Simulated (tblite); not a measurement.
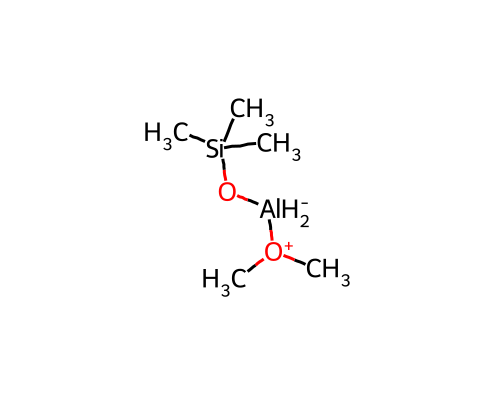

Simulated data, not a measurement (program: tblite).

**Write the SMILES.**

C[O+](C)[AlH2-][O][Si](C)(C)C

**What is the molecular formula?**

C5H17AlO2Si.

Timing: the GFN2-xTB harmonic vibrations run behind this (26 atoms in its input) took 2.9 s of wall time on one thread of Arm Neoverse N1, with a peak memory of 0.18 GiB. The host was shared, so the time is rough.
